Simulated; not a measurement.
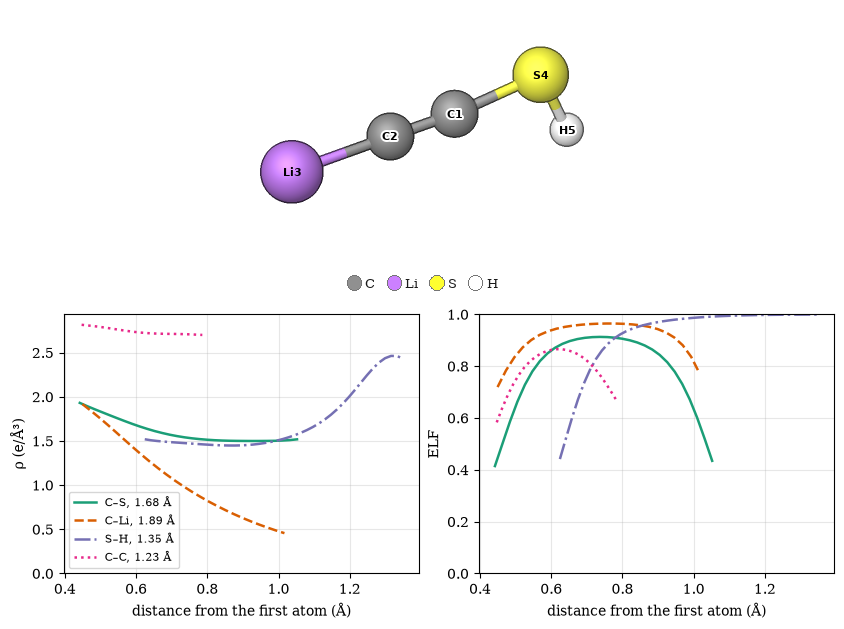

Figure. C2HLiS (SMILES [Li][C]#CS). Total electron density and electron localisation function along straight lines between neighbouring atoms. The curves leave out the atomic cores. The structure is drawn too.

Geometry: r2SCAN-D4/def2-TZVP.

Method: isolated molecule in a Gaussian basis; Kohn-Sham density functional theory, functional PBE0.

The calculation's input:

```
crystal:
  periodic: [false, false, false]
  atoms:
    - {symbol: C, position_ang: [0.012119, -0.128035, 0.147412]}
    - {symbol: C, position_ang: [-0.234267, 0.684047, 1.041501]}
    - {symbol: Li, position_ang: [-0.604562, 1.936752, 2.409060]}
    - {symbol: S, position_ang: [0.221798, -1.337452, -1.003904]}
    - {symbol: H, position_ang: [1.217203, -0.769322, -1.716678]}
basis:
  gaussian:
    orbitals: def2-TZVPD
hamiltonian:
  xc: pbe0
output: {forces: true, orbitals: {seedname: orbitals}}
```

Run with:

```sh
dft run input.yaml --threads 2 --pin off --max-ram 4350MiB --events-out events.jsonl --progress --plain --runs-dir runs
```

### What can be read from the curves?

C–S (1.68 Å): ρ is about 1.5 e/Å³ halfway; the ELF peaks at about 0.90 between the atoms, as expected for localised, covalent bonding.
C–Li (1.89 Å): ρ at the midpoint is about 0.55 e/Å³; the ELF peaks at about 0.95 in the valence shell of C, 0.8 Å from its nucleus, and is about 0.90 at the midpoint.
S–H (1.35 Å): ρ is about 1.5 e/Å³ halfway; the ELF climbs to about 1 towards the hydrogen, as it does in any bond to H.
C–C (1.23 Å): ρ at the midpoint is about 2.7 e/Å³; the ELF peaks at about 0.85 between the atoms (a short, multiple covalent bond).

Time and hardware: the run behind this (5 atoms in its input) needed 2.5 s on 2 threads of Arm Neoverse V2. The host was shared, and the program was a development build.
